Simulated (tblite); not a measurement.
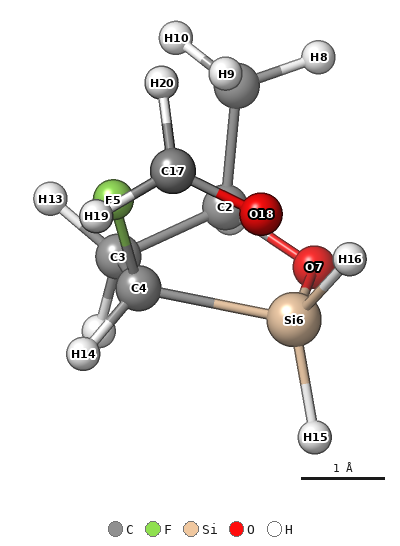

**Figure 1.** The structure as given in the input (ball-and-stick view, seen at an oblique angle; atoms are numbered from 1 in the order of the input). Bond lengths as drawn: C–C 1.52 to 1.54 Å, C–F 1.40 Å, C–H 1.09 to 1.10 Å, C–O 1.19 to 1.42 Å, C–Si 1.93 Å, H–Si 1.45 to 1.46 Å and O–Si 1.63 Å.

## Molecular dynamics of C$_{5}$H$_{11}$FO$_{2}$Si (part 1 of 2)

The run: molecular dynamics of C$_{5}$H$_{11}$FO$_{2}$Si. Method and program: GFN2-xTB Langevin dynamics, gas phase (tblite 0.8.0).

**What the program printed**
```
t/fs     T/K      E/eV
    0.0   328.2   -841.32152
   75.0   261.6   -840.81006
  150.0   308.5   -841.01171
  225.0   310.4   -840.92286
  300.0   334.4   -840.59435
  375.0   367.1   -840.61824
  450.0   335.0   -840.53869
  525.0   279.0   -840.41589
  600.0   270.2   -840.63721
  675.0   338.0   -840.52378
  750.0   247.0   -840.38425
  825.0   248.8   -840.66898
  900.0   274.4   -840.62409
  975.0   374.4   -840.65964
 1050.0   215.8   -840.05918
 1125.0   393.7   -840.43934
 1200.0   409.8   -840.55104
 1275.0   433.0   -840.44565
 1350.0   283.2   -840.66713
 1425.0   298.6   -840.45448
 1500.0   295.2   -840.72205
```

**Trajectory as extended XYZ (Å, eV, eV/Å), 21 frames, from step=0 to step=3000**
```
20
Properties=species:S:1:pos:R:3:forces:R:3 step=0 time_fs=0.0 energy=-841.32152 temperature=328.2
C    -1.9720   -0.7443   -0.8005    0.0000   0.0010  -0.0030
C    -0.8876   -0.1768   -1.7080   -0.0080   0.0020  -0.0010
C     0.4779   -0.8362   -1.4571   -0.0100   0.0040   0.0010
C     1.1317   -0.1266   -0.2775   -0.0020   0.0100   0.0040
F     0.7670   -0.7557    0.9158    0.0000  -0.0020   0.0010
Si    0.3790    1.6473   -0.3899   -0.0020   0.0130  -0.0010
O    -0.7471    1.2146   -1.4864    0.0030  -0.0020   0.0110
H    -2.8786   -0.1526   -0.8996    0.0040  -0.0010  -0.0050
H    -1.6443   -0.7076    0.2352    0.0030   0.0020  -0.0080
H    -2.1895   -1.7740   -1.0726    0.0060   0.0010   0.0060
H    -1.1875   -0.2929   -2.7564    0.0000   0.0000  -0.0040
H     1.1106   -0.6879   -2.3328    0.0000  -0.0090   0.0040
H     0.3687   -1.9046   -1.2716    0.0000   0.0010  -0.0020
H     2.2198   -0.2111   -0.3132    0.0010  -0.0030   0.0050
H     1.3024    2.5737   -1.0325   -0.0020  -0.0040  -0.0020
H    -0.1938    2.0586    0.8787   -0.0010  -0.0120  -0.0040
C     0.9854    0.2184    3.4407   -0.0010   0.0130   0.0070
O     0.7912    1.3799    3.2440    0.0020  -0.0070   0.0000
H     1.9880   -0.2345    3.3909    0.0010  -0.0060  -0.0030
H     0.1787   -0.4877    3.6927    0.0050   0.0010  -0.0070
20
Properties=species:S:1:pos:R:3:forces:R:3 step=150 time_fs=75.0 energy=-840.81006 temperature=261.6
C    -1.9556   -0.8675   -0.6641    1.7820  -2.5420   0.1510
C    -0.8606   -0.2773   -1.5780   -0.1870  -1.5950  -1.0770
C     0.6324   -0.8021   -1.4044   -1.8080  -0.5320   0.8210
C     1.0831   -0.1181   -0.1374    0.4930   0.4260   0.5120
F     0.5485   -0.7844    0.9719    0.1860   0.1240  -0.0430
Si    0.2724    1.6412   -0.3841   -0.2860  -0.6580  -0.1040
O    -0.8188    1.0940   -1.5023    0.6420   1.3610   0.8050
H    -2.8939   -0.4821   -0.9105   -1.1870   0.8520  -0.2590
H    -1.7584   -0.8027    0.4060    0.0840   0.3740  -0.2200
H    -2.0148   -1.9889   -0.8806    0.1380   1.2560   0.1980
H    -1.2546   -0.5186   -2.6009    0.6040   0.1130   0.2800
H     1.2210   -0.4028   -2.1940    0.3290   0.1500  -0.8120
H     0.6707   -1.9100   -1.3928    0.0140   0.6180   0.1130
H     2.1866   -0.0929    0.0520   -0.7420  -0.2470  -0.3200
H     1.2434    2.5650   -0.8966    0.2630   0.2300  -0.4350
H    -0.3352    2.1412    0.8094   -0.3300   0.0600   0.4290
C     1.3371    0.2906    3.5862    0.4420  -1.3780  -0.6940
O     1.1530    1.4176    3.2724    0.2300   0.5030  -0.1450
H     2.1008   -0.4246    3.1382   -0.2210   0.9430   0.1780
H     0.7061   -0.2631    4.2697   -0.4430  -0.0590   0.6230
20
Properties=species:S:1:pos:R:3:forces:R:3 step=300 time_fs=150.0 energy=-841.01171 temperature=308.5
C    -1.9497   -1.0681   -0.8612    0.7870  -1.6950  -0.2860
C    -0.8660   -0.3282   -1.6143   -0.0180   0.3470  -0.2080
C     0.5331   -0.8302   -1.2838    1.3390   0.0820  -1.0210
C     1.0438   -0.1668   -0.0274    0.1530   0.2970   0.8080
F     0.6501   -0.8585    1.1447   -0.0720   0.1100  -0.5210
Si    0.1622    1.5170   -0.1745    0.0650   1.4480   1.8230
O    -0.8662    1.0397   -1.2949   -0.7850   0.3590  -0.4200
H    -2.8711   -0.5704   -0.8032   -0.9680   0.9710  -0.0310
H    -1.6231   -1.3306    0.1365    0.1190   0.1930   0.2510
H    -2.1408   -2.0224   -1.3772    0.0830   0.1990   0.0830
H    -1.0590   -0.3351   -2.6966   -0.0030  -0.3290   0.0570
H     1.2299   -0.5060   -2.1236   -0.7080  -0.3740   0.8810
H     0.5984   -1.8938   -1.1873   -0.1330  -0.7400  -0.1110
H     2.1339   -0.1221    0.0877   -0.1770  -0.1650  -0.3800
H     0.9746    2.6299   -0.6778   -0.0430  -0.2880  -0.0520
H    -0.5057    1.9196    1.1317    0.3700  -0.4070  -0.8230
C     1.5410    0.2757    3.7179   -0.1790   1.4500   0.1480
O     1.8945    1.4236    3.5324   -0.7110  -1.7630   0.2920
H     2.1666   -0.5831    3.4908    0.2950  -0.2030  -0.1540
H     0.5497   -0.0294    4.1662    0.5880   0.5060  -0.3370
20
Properties=species:S:1:pos:R:3:forces:R:3 step=450 time_fs=225.0 energy=-840.92286 temperature=310.4
C    -1.8927   -1.0700   -1.1474   -0.5900   0.4330  -0.0620
C    -0.8271   -0.1759   -1.7338    0.6870   1.1340   0.0550
C     0.5825   -0.7497   -1.4339   -0.3730   0.3970  -0.6130
C     1.0703   -0.1205   -0.1383   -0.8040  -0.6600   0.3290
F     0.5373   -0.8257    0.9783    0.3210   0.0830  -0.4630
Si    0.2160    1.5930   -0.1162    1.2500   0.3880   0.0470
O    -0.8614    1.2210   -1.2158   -1.1750  -2.0650  -1.4930
H    -2.8937   -0.6903   -1.3117   -0.1480   0.2330  -0.3220
H    -1.7588   -1.0424   -0.0978    0.2030  -0.2770   1.1550
H    -1.8815   -2.1022   -1.4907    0.3580   0.2050  -0.1860
H    -0.9701   -0.0136   -2.7919   -0.0860  -0.1860  -0.4910
H     1.2749   -0.4673   -2.2433   -0.1580   0.1210   0.3200
H     0.5096   -1.8373   -1.4660    0.1610   0.0250   0.4460
H     2.1285   -0.2113   -0.0467    0.7660  -0.0110   0.1850
H     1.1271    2.6204   -0.6624   -0.2600  -0.1650   0.2940
H    -0.5231    1.6686    1.0955   -0.1320   0.3590   0.8530
C     1.7510    0.1378    3.7802   -0.4080  -0.6530  -0.7470
O     2.5471    1.0180    3.7362    0.0710   0.5500   0.2010
H     2.0691   -0.9183    3.7268   -0.1060  -0.0740   0.2450
H     0.6440    0.2653    3.7192    0.4230   0.1630   0.2430
20
Properties=species:S:1:pos:R:3:forces:R:3 step=600 time_fs=300.0 energy=-840.59435 temperature=334.4
C    -2.1450   -0.5395   -1.1037   -0.0380   2.9510  -0.6310
C    -0.9192    0.0300   -1.8334    1.1710  -0.2190   0.2690
C     0.4598   -0.7375   -1.4799   -1.1740   1.7640  -0.6050
C     0.9221   -0.1793   -0.1127    1.1920  -0.5870  -0.9750
F     0.4023   -1.0804    0.7780   -0.2560  -0.0010   1.1670
Si    0.1473    1.6191   -0.0958   -0.4290  -1.2890  -0.9680
O    -0.7461    1.4426   -1.4709    0.4020  -1.6230   0.4690
H    -2.8509    0.3546   -1.2247    0.4050  -1.4430   0.5910
H    -1.8886   -0.7036   -0.0871   -0.0450  -0.0200   0.8600
H    -2.5899   -1.4035   -1.5105   -0.1630  -0.8000  -0.6720
H    -1.1226    0.0485   -2.9088    0.2490  -0.1040   0.0190
H     1.1617   -0.5064   -2.2737    0.1980   0.2480  -0.0180
H     0.3249   -1.8067   -1.4870   -0.2260  -0.2570   0.2890
H     2.0793   -0.2973    0.0289   -1.7520   0.4360  -0.3310
H     1.1682    2.5518   -0.2924    1.1060   0.9590  -0.3290
H    -0.6919    1.9869    0.9790   -0.6200   0.0020   0.9060
C     1.9354    0.2569    3.6534   -0.1250  -1.3190  -0.1330
O     2.7760    0.9231    4.1445    1.2870   0.5060   0.3610
H     2.0721   -0.8019    3.3019    0.1230   0.5520   0.0860
H     0.9357    0.6161    3.5927   -1.3050   0.2440  -0.3540
20
Properties=species:S:1:pos:R:3:forces:R:3 step=750 time_fs=375.0 energy=-840.61824 temperature=367.1
C    -2.5879   -0.0243   -1.0257    2.1770   0.3680  -0.1070
C    -1.2419    0.1980   -1.8033   -0.5480   0.7160   0.2420
C    -0.0519   -0.7100   -1.5341   -0.3940  -1.4480  -0.8810
C     0.7036   -0.2543   -0.3252    0.4310   0.8140  -0.2520
F     0.2410   -0.9776    0.7184   -0.4840  -0.9350   1.5720
Si    0.1621    1.5725   -0.0852    0.7000  -0.0010  -0.6780
O    -0.7495    1.4599   -1.4223   -0.5530   1.2410  -0.2180
H    -3.1821    0.8964   -1.1468    0.1180  -0.8710   0.1710
H    -2.3091   -0.2447    0.0170   -0.2930   0.5080  -0.2660
H    -2.9695   -0.9269   -1.4132   -1.1270  -0.6320  -0.5120
H    -1.3755    0.2341   -2.9134   -0.4580   0.0870   0.7310
H     0.4910   -0.6561   -2.4887    0.4840  -0.2220   0.6230
H    -0.3109   -1.7628   -1.3189   -0.1900   0.2810  -0.4800
H     1.7509   -0.5021   -0.3778    0.5900   0.0190  -0.2020
H     1.2557    2.4672   -0.5559   -0.5280  -0.1780   0.4550
H    -0.5283    1.5930    1.2084    0.1070   0.2590  -0.1620
C     2.3927    0.5186    3.5910    0.0310  -1.7000  -0.6480
O     2.5887    1.4248    4.3189    0.1390   0.4340   1.0250
H     2.4004   -0.6101    3.8610   -0.0160   1.3800   0.0420
H     2.2239    0.6872    2.5255   -0.1850  -0.1210  -0.4530
20
Properties=species:S:1:pos:R:3:forces:R:3 step=900 time_fs=450.0 energy=-840.53869 temperature=335.0
C    -2.6222   -0.0304   -1.0808   -0.5270  -0.6190  -1.0950
C    -1.2954    0.2915   -1.7419    0.4940  -1.7210  -0.0330
C    -0.2272   -0.8492   -1.5127    0.6550   0.1540  -0.1250
C     0.6255   -0.4397   -0.2535   -0.0200  -1.1770   0.1060
F     0.2101   -1.1658    0.8809   -0.2910   0.2980  -0.1350
Si    0.2312    1.4777   -0.0522    1.5470   0.3610   0.1190
O    -0.7736    1.4762   -1.2991   -0.1560   1.1730   0.2750
H    -3.2221    0.8892   -1.1519   -0.0510  -0.5770   0.2300
H    -2.4483   -0.3275   -0.0573   -0.1960  -0.0130   0.1700
H    -3.1110   -0.8798   -1.6698    0.4640   1.1720   0.9500
H    -1.4522    0.4792   -2.7859   -0.1680  -0.3240  -0.9580
H     0.5348   -0.8222   -2.3194   -0.5920   0.1390   0.0970
H    -0.6671   -1.8957   -1.5575    0.4260   1.3640   0.6090
H     1.6953   -0.8207   -0.3201   -1.0170   0.7590  -0.3590
H     1.4138    2.3130   -0.6552   -0.9820  -0.6970   0.8340
H    -0.4127    1.8521    1.2516    0.4390  -0.2720  -0.6520
C     2.4058    0.6836    3.5588    1.1820  -1.7740  -2.6500
O     2.3496    1.6070    4.2505   -0.1130   2.8170   2.5080
H     1.5665    0.1382    3.2128   -1.2930  -0.9540  -0.1790
H     3.3298    0.3796    3.0183    0.2010  -0.1070   0.2880
20
Properties=species:S:1:pos:R:3:forces:R:3 step=1050 time_fs=525.0 energy=-840.41589 temperature=279.0
C    -2.6983   -0.1902   -0.9012   -0.4300  -1.1940  -0.2300
C    -1.5604    0.2737   -1.7429    1.6270   0.6950  -0.4960
C    -0.3599   -0.7423   -1.6858    0.3010   0.0710  -0.5560
C     0.4309   -0.4404   -0.4015    0.3410  -1.5430  -0.2540
F     0.0731   -1.2331    0.6963   -0.4320   0.0560  -0.2200
Si    0.2409    1.3649   -0.0888   -0.9440   2.4760   0.1010
O    -0.9953    1.5395   -1.1995   -0.1050  -1.0970  -0.1050
H    -3.4851    0.5281   -0.8350   -0.2020   0.7470   0.2820
H    -2.1966   -0.3563    0.0279   -0.6500  -0.4880   0.9740
H    -3.2203   -1.0976   -1.3257    0.9880   0.6340   0.5190
H    -1.9741    0.4416   -2.7522    0.8160   0.3250   0.0630
H     0.3769   -0.6295   -2.5432   -1.0040   0.2630   0.8150
H    -0.7033   -1.7842   -1.7433   -0.0710   0.3080   0.2400
H     1.4760   -0.6781   -0.4963    0.5870  -0.4040  -0.4680
H     1.4255    2.2744   -0.3717   -0.8060  -0.7280  -0.0890
H    -0.1567    1.5907    1.3341   -0.0150  -0.0990  -0.5670
C     2.4251    0.4570    3.4292    0.1510  -5.0000  -1.7490
O     2.4466    1.3772    4.1142    0.2520   3.3310   2.0900
H     1.6178    0.2021    2.7067    0.2280   0.3310  -0.0940
H     3.1555   -0.4679    3.5543   -0.6330   1.3160  -0.2560
20
Properties=species:S:1:pos:R:3:forces:R:3 step=1200 time_fs=600.0 energy=-840.63721 temperature=270.2
C    -2.7865   -0.0459   -0.8009    1.3290   1.4570  -0.6810
C    -1.5581    0.5017   -1.6291   -1.3560  -0.0970  -0.1280
C    -0.4543   -0.5340   -1.7124    0.9840  -0.4000   0.8870
C     0.4164   -0.4685   -0.4531   -0.8280  -0.1640   1.8400
F    -0.2190   -1.2055    0.6704    0.2000   0.8990  -1.1540
Si    0.2132    1.4772   -0.0521    1.1450  -0.1220   0.4000
O    -1.0255    1.6812   -1.0652   -0.2920  -0.2030  -0.0860
H    -3.4267    0.7602   -0.4763   -0.2260   0.2340  -0.3460
H    -2.4929   -0.5465    0.0770    0.7990  -0.5060   1.0260
H    -3.2707   -0.7509   -1.4058   -0.9550  -0.7050  -0.8570
H    -1.9191    0.7708   -2.6703    0.2640  -0.1810   0.9620
H     0.2560   -0.2516   -2.4844   -0.1470  -0.1970  -0.4380
H    -0.8095   -1.5505   -1.8004   -0.2630  -0.1530  -0.4830
H     1.3385   -1.0815   -0.4572   -0.1640   0.8890  -0.6250
H     1.3643    2.2922   -0.5617   -0.4740  -0.4600   0.1740
H    -0.1083    1.7926    1.3571    0.0160  -0.2890  -0.4630
C     2.9962    0.3349    3.2360    1.8690  -2.4420  -2.4350
O     2.8778    1.2796    3.8896   -0.3960   2.7400   2.1200
H     2.1682   -0.2207    2.8125   -0.4220  -0.4680  -0.1400
H     4.0435   -0.0330    2.8796   -1.0810   0.1690   0.4300
20
Properties=species:S:1:pos:R:3:forces:R:3 step=1350 time_fs=675.0 energy=-840.52378 temperature=338.0
C    -2.8095    0.2468   -0.8914    0.1520   0.2590   1.7190
C    -1.5165    0.6189   -1.6341    0.0810  -0.5040   2.1260
C    -0.4482   -0.4541   -1.5333   -0.7780  -1.4910   1.3450
C     0.2179   -0.3861   -0.1515    0.9560   0.2220  -0.9870
F    -0.4166   -1.2232    0.7079   -0.6870  -0.0980   0.8640
Si    0.2201    1.4953    0.0643   -0.0470   0.6410   1.8910
O    -0.9542    1.7729   -0.9949   -0.6000   0.2050  -0.8640
H    -3.5256    1.0540   -1.0707   -0.1020  -0.4910  -0.0830
H    -2.6589    0.2255    0.2300    0.2280   0.2300  -1.0760
H    -3.1937   -0.7532   -1.0803   -0.0270   0.2910  -0.6570
H    -1.8054    0.8344   -2.6216    0.0520   0.5450  -1.4080
H     0.3067   -0.3805   -2.2614    0.7040   0.2850  -1.0670
H    -0.8653   -1.4659   -1.5221   -0.2570   0.0440  -0.6830
H     1.2237   -0.8125   -0.2070    0.1870   0.0080  -0.1520
H     1.5010    2.0161   -0.4334   -0.2220  -0.0160   0.1470
H    -0.2302    1.8319    1.4917    0.3850  -0.1310  -1.0920
C     3.2799    0.2074    3.2677   -0.9360  -3.0290  -1.1980
O     3.3255    1.3185    3.5559   -0.1670   4.3310   1.3760
H     2.4024   -0.4139    3.1492   -1.1420  -0.1020   0.2850
H     4.1087   -0.3416    2.9578    2.2200  -1.2010  -0.4860
20
Properties=species:S:1:pos:R:3:forces:R:3 step=1500 time_fs=750.0 energy=-840.38425 temperature=247.0
C    -2.6922    0.3567   -0.9668    0.2000   0.6660  -0.8990
C    -1.3250    0.6842   -1.6915   -2.3180  -1.4120  -1.3990
C    -0.3836   -0.5109   -1.5771    1.6290  -0.7050   1.5450
C     0.2013   -0.3762   -0.0845   -0.4910   1.2800  -1.6230
F    -0.6662   -0.9999    0.7508   -0.4260  -1.0500   0.8130
Si   -0.0743    1.5297    0.2345   -0.1230  -0.6900   0.6980
O    -0.7991    1.8594   -1.1585   -0.2050  -0.3110  -0.8410
H    -3.3804    1.1955   -1.1642    0.6020   0.2270   0.8360
H    -2.5018    0.1238    0.0835   -0.4230   0.3020  -0.4070
H    -3.2752   -0.4210   -1.4444    0.5780  -0.7520  -0.0420
H    -1.6099    0.7570   -2.7902    0.5170   0.6520   0.9180
H     0.5004   -0.5058   -2.2955   -1.2380   0.1870   0.7530
H    -0.9324   -1.4930   -1.6526    0.5520   1.0530  -0.0710
H     1.1977   -0.7671    0.1247   -0.1080  -0.2840  -0.4000
H     1.1497    2.2032    0.1943    1.1850   0.8010   0.0990
H    -0.9561    1.6709    1.3893    0.1010   0.0310   0.0380
C     3.2910    0.0995    3.1367   -1.5060  -1.2800   1.0420
O     3.6971    1.1605    3.4568    0.6050   1.1000  -0.2190
H     2.2877    0.0013    2.5795    1.2610  -0.2470   0.1960
H     3.7114   -0.8272    3.6577   -0.3920   0.4320  -1.0350
```

Timing: the tblite run behind this (20 atoms in its input) took 29 s (wall time) on one thread of Arm Neoverse V1, with a peak memory of 0.26 GiB. The host was shared with other jobs.
